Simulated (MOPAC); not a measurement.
## Frequency calculation, with input and output: GeH3F

System: GeH3F, SMILES [F][GeH3].
Method: PM6-DH2, closed shell, dispersion DH2 (MOPAC 23.2.5).

The geometry was optimised with PM6-DH2.

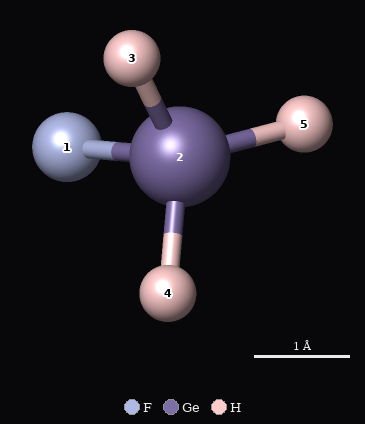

*The input geometry (ball-and-stick view, seen at a tilt; atoms are numbered from 1 in the order of the input). Sticks mark near contacts.*

**Results in brief**

```json
{"quantity": "outcome", "value": "converged"}
{"quantity": "heat of formation", "value": "−50.79 kcal/mol"}
{"quantity": "basis functions", "value": "11"}
{"quantity": "zero-point energy", "value": "0.025431 hartree"}
{"quantity": "wavenumbers, lowest and highest", "value": "579 and 2381 cm⁻¹"}
{"quantity": "hardware", "value": "1 thread of Arm Neoverse N1, 16 GiB of memory available, shared host"}
{"quantity": "peak memory", "value": "0.073 GiB"}
```

**Remarks**

MOPAC's energies along a path are heats of formation.

**Input (run.mop)**
```
PM6-DH2 THERMO(200,600,200) FORCE AUX(PRECISION=6) THREADS=1
PM6-DH2 frequencies

F -1.073242 1 0.459788 1 1.171668 1
Ge 0.085564 1 -0.056804 1 -0.090744 1
H 1.294725 1 -0.490859 1 0.711996 1
H -0.653321 1 -1.176143 1 -0.795024 1
H 0.279163 1 1.200988 1 -0.912553 1
```

Command:
```bash
mopac run.mop
```

**What the program printed**
```
MOPAC v23.2.5
PM6-DH2 CALCULATION RESULTS

 *  PM6-DH2    - CORRECT DISPERSION AND HYDROGEN BOND TERMS USING PM6-DH2
 *  FORCE      - FORCE CALCULATION SPECIFIED
 *  THREADS=1  - MULTI-THREADING NOT USED
 *  AUX        - OUTPUT AUXILIARY INFORMATION
 *  THERMO     - THERMODYNAMIC QUANTITIES TO BE CALCULATED
PM6-DH2 THERMO(200,600,200) FORCE AUX(PRECISION=6) THREADS=1
 PM6-DH2 frequencies

   ATOM   CHEMICAL          X               Y               Z
  NUMBER   SYMBOL      (ANGSTROMS)     (ANGSTROMS)     (ANGSTROMS)

     1       F         -1.07324200  *   0.45978800  *   1.17166800  *
     2      Ge          0.08556400  *  -0.05680400  *  -0.09074400  *
     3       H          1.29472500  *  -0.49085900  *   0.71199600  *
     4       H         -0.65332100  *  -1.17614300  *  -0.79502400  *
     5       H          0.27916300  *   1.20098800  *  -0.91255300  *

          CARTESIAN COORDINATES

    NO.       ATOM           X           Y           Z

     1         F         -1.0732      0.4598      1.1717
     2        Ge          0.0856     -0.0568     -0.0907
     3         H          1.2947     -0.4909      0.7120
     4         H         -0.6533     -1.1761     -0.7950
     5         H          0.2792      1.2010     -0.9126

           Empirical Formula: H3 F Ge  =     5 atoms

      MOLECULAR POINT GROUP   :   C3v

      RHF CALCULATION, NO. OF DOUBLY OCCUPIED LEVELS = 7

          *********************************************
          *                                           *
          *                 WARNING                   *
          *                                           *
          *********************************************

          Dispersion parameters missing for Germanium

          *********************************************
          *                                           *
          *              END OF WARNING               *
          *                                           *
          *********************************************

          HEAT OF FORMATION =     -50.789662 KCALS/MOLE

          CARTESIAN COORDINATE DERIVATIVES

   NUMBER  ATOM         X            Y            Z

     1       F      0.002724    -0.006232     0.009833
     2      Ge      0.005517     0.009109     0.007251
     3       H      0.001846     0.004661    -0.018163
     4       H     -0.014216    -0.014569     0.003976
     5       H      0.004128     0.007029    -0.002897

 DIPOLE           X         Y         Z       TOTAL
 POINT-CHG.     3.835    -0.000     0.000     3.835
 HYBRID        -0.470     0.000    -0.000     0.470
 SUM            3.365     0.000     0.000     3.365

          GRADIENT NORM =   0.03419

          MOLECULAR WEIGHT =   94.61

          ROTATIONAL CONSTANTS IN CM(-1)

          A =    2.55968962   B =    0.31797658   C =    0.31796701

           PRINCIPAL MOMENTS OF INERTIA IN UNITS OF 10**(-40)*GRAM-CM**2

          A =       10.9360   B =       88.0340   C =       88.0367

          ORIENTATION OF MOLECULE IN FORCE CALCULATION

    NO.       ATOM         X         Y         Z

     1          F      -1.4413    0.0000    0.0000
     2         Ge       0.3485    0.0000    0.0000
     3          H       0.6904    1.4758    0.0000
     4          H       0.6899   -0.7384    1.2779
     5          H       0.6904   -0.7376   -1.2783

    FIRST DERIVATIVES WILL BE USED IN THE CALCULATION OF SECOND DERIVATIVES

          ESTIMATED TIME TO COMPLETE CALCULATION =        0.23 SECONDS

    FOR POINT-GROUP C3v  THERE ARE   6 UNIQUE SYMMETRY FUNCTIONS.

 STEP:   1 TIME =     0.01 SECS, INTEGRAL =      0.01 TIME LEFT: 172799.98
 STEP:   2 TIME =     0.00 SECS, INTEGRAL =      0.01 TIME LEFT: 172799.98
 STEP:   3 TIME =     0.01 SECS, INTEGRAL =      0.02 TIME LEFT: 172799.98
 STEP:   4 TIME =     0.00 SECS, INTEGRAL =      0.02 TIME LEFT: 172799.98
 STEP:   5 TIME =     0.01 SECS, INTEGRAL =      0.02 TIME LEFT: 172799.97
 STEP:   6 TIME =     0.00 SECS, INTEGRAL =      0.02 TIME LEFT: 172799.97
 STEP:   7 TIME =     0.01 SECS, INTEGRAL =      0.03 TIME LEFT: 172799.96
 STEP:   8 TIME =     0.00 SECS, INTEGRAL =      0.03 TIME LEFT: 172799.96
 STEP:   9 TIME =     0.00 SECS, INTEGRAL =      0.03 TIME LEFT: 172799.96
 STEP:  10                       INTEGRAL =      0.03 TIME LEFT: 172799.96
 STEP:  11                       INTEGRAL =      0.03 TIME LEFT: 172799.96
 STEP:  12                       INTEGRAL =      0.03 TIME LEFT: 172799.96
 STEP:  13                       INTEGRAL =      0.03 TIME LEFT: 172799.96
 STEP:  14                       INTEGRAL =      0.03 TIME LEFT: 172799.96
 STEP:  15                       INTEGRAL =      0.03 TIME LEFT: 172799.96

(To convert to Hartree/Bohr^2, multiply by (10^(-21) x N x a0^2)/(4.184 x 627.51) =  0.0642)

           FORCE MATRIX IN MILLIDYNES/ANGSTROM

                  F  1      Ge  2       H  3       H  4       H  5
 ------------------------------------------------------------------
     F    1   3.745967
    Ge    2   3.204566   7.585121
     H    3   0.262925   2.806803   3.182965
     H    4   0.261893   2.807677   0.228479   3.182965
     H    5   0.261970   2.807523   0.228694   0.228479   3.182965

          HEAT OF FORMATION =     -50.789662 KCALS/MOLE

          ZERO POINT ENERGY      15.958 KCAL/MOL

           NORMAL COORDINATE ANALYSIS (Total motion = 1 Angstrom)

   Root No.       1         2         3         4         5         6         7         8

                 1 E       1 E       1 A1      2 A1      2 E       2 E       3 E       3 E

                 578.7     578.7     618.1     799.4     809.5     809.5    2293.8    2293.8

           1    0.0000   -0.0000    0.2623   -0.0440   -0.0000   -0.0000    0.0000   -0.0000
           2    0.0228    0.0229    0.0000    0.0000    0.0018   -0.0038   -0.0010   -0.0002
           3    0.0229   -0.0229    0.0000    0.0000   -0.0038   -0.0017    0.0002   -0.0010
           4   -0.0000    0.0000   -0.0775   -0.0014   -0.0000   -0.0000    0.0000   -0.0000
           5   -0.0098   -0.0098   -0.0000   -0.0000    0.0034   -0.0072   -0.0091   -0.0022
           6   -0.0098    0.0098   -0.0000   -0.0000   -0.0074   -0.0033    0.0021   -0.0092
           7   -0.3061   -0.3070    0.2131    0.3103   -0.0692    0.1490    0.1187    0.0285
           8    0.0745    0.0747   -0.0549   -0.0705    0.0080   -0.0174    0.4784    0.1150
           9    0.1083   -0.1080   -0.0000   -0.0000    0.4204    0.1882    0.0072   -0.0310
          10   -0.1127    0.4186    0.2131    0.3103    0.1661   -0.0157   -0.0837    0.0900
          11    0.1142    0.0854    0.0274    0.0352    0.0479    0.3900    0.1490   -0.2004
          12    0.0976   -0.0683   -0.0475   -0.0610    0.0054    0.2273   -0.3035    0.3033
          13    0.4188   -0.1116    0.2131    0.3103   -0.0969   -0.1334   -0.0350   -0.1185
          14    0.0851    0.1145    0.0274    0.0352   -0.3314    0.2203    0.0444    0.2468
          15    0.0686   -0.0974    0.0475    0.0610    0.1783   -0.1450    0.1372    0.4094

   Root No.       9

                 3 A1

                2381.5

           1   -0.0015
           2    0.0000
           3   -0.0000
           4   -0.0026
           5   -0.0000
           6    0.0000
           7    0.0720
           8    0.3241
           9    0.0001
          10    0.0720
          11   -0.1621
          12    0.2806
          13    0.0720
          14   -0.1620
          15   -0.2807

           MASS-WEIGHTED COORDINATE ANALYSIS (NORMAL COORDINATES)

   Root No.       1         2         3         4         5         6         7         8

                 1 E       1 E       1 A1      2 A1      2 E       2 E       3 E       3 E

                 578.7     578.7     618.1     799.4     809.5     809.5    2293.8    2293.8

           1    0.0000   -0.0000    0.8317   -0.3277   -0.0000   -0.0000    0.0000   -0.0000
           2    0.1637    0.1643    0.0000    0.0000    0.0125   -0.0275   -0.0068   -0.0016
           3    0.1642   -0.1637    0.0000    0.0000   -0.0275   -0.0125    0.0016   -0.0068
           4   -0.0000    0.0000   -0.4805   -0.0203   -0.0000   -0.0000    0.0000   -0.0000
           5   -0.1370   -0.1374   -0.0000   -0.0000    0.0470   -0.1034   -0.1229   -0.0291
           6   -0.1374    0.1370   -0.0000   -0.0000   -0.1034   -0.0470    0.0291   -0.1229
           7   -0.5050   -0.5065    0.1556    0.5318   -0.1139    0.2505    0.1894    0.0449
           8    0.1229    0.1233   -0.0401   -0.1207    0.0132   -0.0292    0.7635    0.1808
           9    0.1788   -0.1783   -0.0000   -0.0000    0.6936    0.3156    0.0116   -0.0487
          10   -0.1861    0.6906    0.1556    0.5318    0.2739   -0.0265   -0.1335    0.1416
          11    0.1885    0.1410    0.0200    0.0604    0.0796    0.6552    0.2378   -0.3152
          12    0.1612   -0.1127   -0.0347   -0.1046    0.0092    0.3820   -0.4844    0.4771
          13    0.6912   -0.1841    0.1556    0.5318   -0.1599   -0.2239   -0.0558   -0.1864
          14    0.1404    0.1889    0.0200    0.0604   -0.5464    0.3706    0.0709    0.3882
          15    0.1132   -0.1608    0.0347    0.1046    0.2939   -0.2440    0.2190    0.6438

   Root No.       9

                 3 A1

                2381.5

           1   -0.0111
           2    0.0000
           3   -0.0000
           4   -0.0385
           5   -0.0000
           6    0.0000
           7    0.1251
           8    0.5632
           9    0.0001
          10    0.1251
          11   -0.2817
          12    0.4877
          13    0.1251
          14   -0.2815
          15   -0.4878

          DESCRIPTION OF VIBRATIONS

 VIBRATION          2    1E          ATOM PAIR     ENERGY CONTRIBUTION    RADIAL
 FREQUENCY           578.74         Ge2 -- H 4         +54.3% ( 83.0%)      5.9%
 TRANSITION DIPOLE   0.1036         Ge2 -- H 3         +33.0% ( 64.7%)      4.6%
 TRAVEL (Ang.)       0.4726         Ge2 -- H 5         +11.4% ( 38.0%)      1.1%
 REDUCED MASS        0.5217         F 1 -- Ge2          +1.4% ( 13.1%)      0.0%
 EFFECTIVE MASS      2.7023
 FORCE CONSTANT      0.1030

 VIBRATION          3    1A1         ATOM PAIR     ENERGY CONTRIBUTION    RADIAL
 FREQUENCY           618.11         F 1 -- Ge2         +76.2% ( 98.4%)    100.0%
 TRANSITION DIPOLE   1.1346         Ge2 -- H 4          +7.9% ( 31.8%)      2.7%
 TRAVEL (Ang.)       0.0917         Ge2 -- H 3          +7.9% ( 31.8%)      2.7%
 REDUCED MASS       12.9596         Ge2 -- H 5          +7.9% ( 31.8%)      2.7%
 EFFECTIVE MASS     26.9551
 FORCE CONSTANT      2.9172

 VIBRATION          4    2A1         ATOM PAIR     ENERGY CONTRIBUTION    RADIAL
 FREQUENCY           799.36         Ge2 -- H 4         +30.7% ( 45.0%)      0.0%
 TRANSITION DIPOLE   0.2308         Ge2 -- H 3         +30.7% ( 45.0%)      0.0%
 TRAVEL (Ang.)       0.4163         Ge2 -- H 5         +30.7% ( 45.0%)      0.0%
 REDUCED MASS        0.4866         F 1 -- Ge2          +8.0% ( 23.0%)    100.0%
 EFFECTIVE MASS      2.2957
 FORCE CONSTANT      0.1832

 VIBRATION          6    2E          ATOM PAIR     ENERGY CONTRIBUTION    RADIAL
 FREQUENCY           809.47         Ge2 -- H 4         +56.4% ( 61.5%)      0.0%
 TRANSITION DIPOLE   0.0246         Ge2 -- H 5         +25.6% ( 41.4%)      4.2%
 TRAVEL (Ang.)       0.4377         Ge2 -- H 3         +17.7% ( 34.5%)      8.3%
 REDUCED MASS        0.4348         F 1 -- Ge2          +0.3% (  4.5%)      0.0%
 EFFECTIVE MASS      1.3230
 FORCE CONSTANT      0.1679

 VIBRATION          8    3E          ATOM PAIR     ENERGY CONTRIBUTION    RADIAL
 FREQUENCY          2293.75         Ge2 -- H 5         +61.1% ( 79.2%)     99.9%
 TRANSITION DIPOLE   0.2493         Ge2 -- H 4         +35.3% ( 60.1%)     99.4%
 TRAVEL (Ang.)       0.2415         Ge2 -- H 3          +3.6% ( 19.1%)     89.3%
 REDUCED MASS        0.5039
 EFFECTIVE MASS      1.2667
 FORCE CONSTANT      1.5621

 VIBRATION          9    3A1         ATOM PAIR     ENERGY CONTRIBUTION    RADIAL
 FREQUENCY          2381.49         Ge2 -- H 4         +33.3% ( 56.0%)     99.7%
 TRANSITION DIPOLE   0.1009         Ge2 -- H 3         +33.3% ( 56.0%)     99.7%
 TRAVEL (Ang.)       0.2907         Ge2 -- H 5         +33.3% ( 56.0%)     99.7%
 REDUCED MASS        0.3350
 EFFECTIVE MASS      1.0321
 FORCE CONSTANT      1.1196

      SYMMETRY NUMBER FOR POINT-GROUP C3v =  3

          SYSTEM IS A GROUND STATE

 PM6-DH2 frequencies

          MOLECULE IS NOT LINEAR

          THERE ARE  9 GENUINE VIBRATIONS IN THIS SYSTEM
          THIS THERMODYNAMICS CALCULATION IS LIMITED TO
          MOLECULES WHICH HAVE NO INTERNAL ROTATIONS

                    CALCULATED THERMODYNAMIC PROPERTIES
                                          *
   TEMP. (K)   PARTITION FUNCTION   H.O.F.    ENTHALPY  HEAT CAPACITY ENTROPY
                                   KCAL/MOL   CAL/MOLE    CAL/K/MOL  CAL/K/MOL

 298.00  VIB.     0.1271D+01                   454.0605     5.0768     2.0007
         ROT.     0.3462D+04                   888.2803     2.9808    19.1756
         INT.     0.4401D+04                  1342.3408     8.0576    21.1763
         TRA.     0.8897D+27                  1480.4672     4.9680    39.5507
         TOT.                      -50.790    2822.8080    13.0256    60.7270

 200.00  VIB.     0.1054D+01                    94.2722     2.1886     0.5752
         ROT.     0.1903D+04                   596.1613     2.9808    17.9870
         INT.     0.2005D+04                   690.4335     5.1694    18.5622
         TRA.     0.4892D+27                   993.6021     4.9680    37.5695
         TOT.                      -51.928    1684.0356    10.1375    56.1317

 400.00  VIB.     0.1736D+01                  1093.6499     7.3294     3.8303
         ROT.     0.5384D+04                  1192.3226     2.9808    20.0531
         INT.     0.9346D+04                  2285.9724    10.3102    23.8834
         TRA.     0.1384D+28                  1987.2043     4.9680    41.0131
         TOT.                      -49.339    4273.1767    15.2783    64.8965

 600.00  VIB.     0.3716D+01                  2866.6477    10.1716     7.3860
         ROT.     0.9890D+04                  1788.4838     2.9808    21.2617
         INT.     0.3675D+05                  4655.1315    13.1524    28.6477
         TRA.     0.2542D+28                  2980.8064     4.9680    43.0275
         TOT.                      -45.977    7635.9379    18.1204    71.6752

   *: NOTE: HEATS OF FORMATION ARE RELATIVE TO THE
            ELEMENTS IN THEIR STANDARD STATE AT 298K
              (=  Standard Enthalpy of Formation).

            Hvib:  Zero-point energy is not included.
                   frequencies of less than zero cm-1 are not included.
            Hrot = (3/2)RT
            Htra = (3/2)RT + pV = (5/2)RT

            Heat capacity is Cp, not Cv

           FORCE CONSTANT IN CARTESIAN COORDINATES (Millidynes/A)

    ATOM   CHEMICAL       X               Y               Z
   NUMBER   SYMBOL  FORCE CONSTANT  FORCE CONSTANT  FORCE CONSTANT

      1       F        3.734027        0.214526        0.214526
      2      Ge        4.143874        4.491656        4.491656
      3       H        0.414954        3.003870        0.246770
      4       H        0.414999        0.936362        2.314232
      5       H        0.414938        0.935713        2.314942

 *                    *
 * JOB ENDED NORMALLY *
 *                    *

 TOTAL JOB TIME:             0.05 SECONDS

 == MOPAC DONE ==
```
